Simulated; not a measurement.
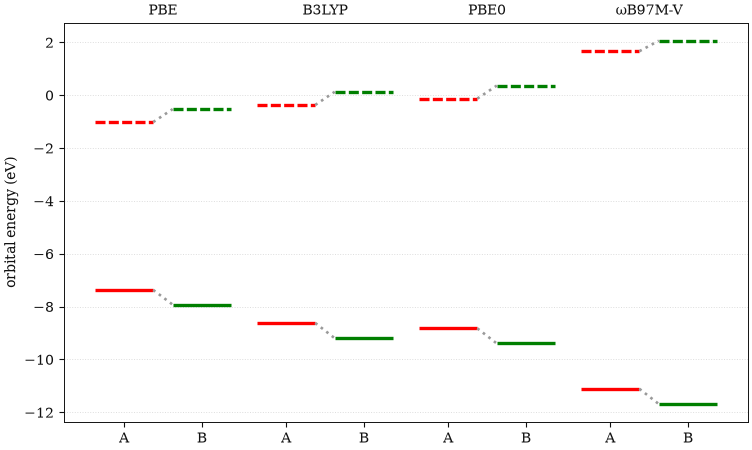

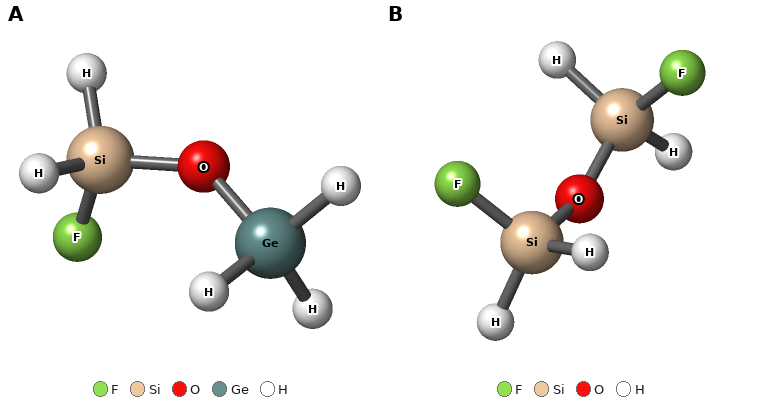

One change: A, GeSiH₅OF (SMILES F[SiH2][O][GeH3]), becomes B, Si₂H₄OF₂ (SMILES F[SiH2]O[SiH2]F). GeH₃ on O is replaced by SiH₂F (bound through Si). HOMO (solid) and LUMO (dashed) computed in def2-TZVPP at PBE0-D4/def2-TZVP geometries, both minima by their frequencies, gas phase. Empty levels above zero depend strongly on the basis.

Question: What does the change do to HOMO and LUMO?

Answer: PBE: the HOMO falls by 0.56 eV, the LUMO rises by 0.49 eV, and the separation goes from 6.35 to 7.40 eV. B3LYP: the HOMO falls by 0.58 eV, the LUMO rises by 0.50 eV, and the separation goes from 8.25 to 9.33 eV. PBE0: the HOMO falls by 0.57 eV, the LUMO rises by 0.49 eV, and the separation goes from 8.70 to 9.76 eV. ωB97M-V: the HOMO falls by 0.58 eV, the LUMO rises by 0.40 eV, and the separation goes from 12.78 to 13.75 eV.

Question: Do the functionals agree on the effect?

Answer: They agree on the direction for both levels; the HOMO shift lies between −0.58 and −0.56 eV and the LUMO shift between 0.40 and 0.50 eV, while the separations themselves differ by up to 6.4 eV between functionals.

Caveats: one conformer of each flexible molecule.
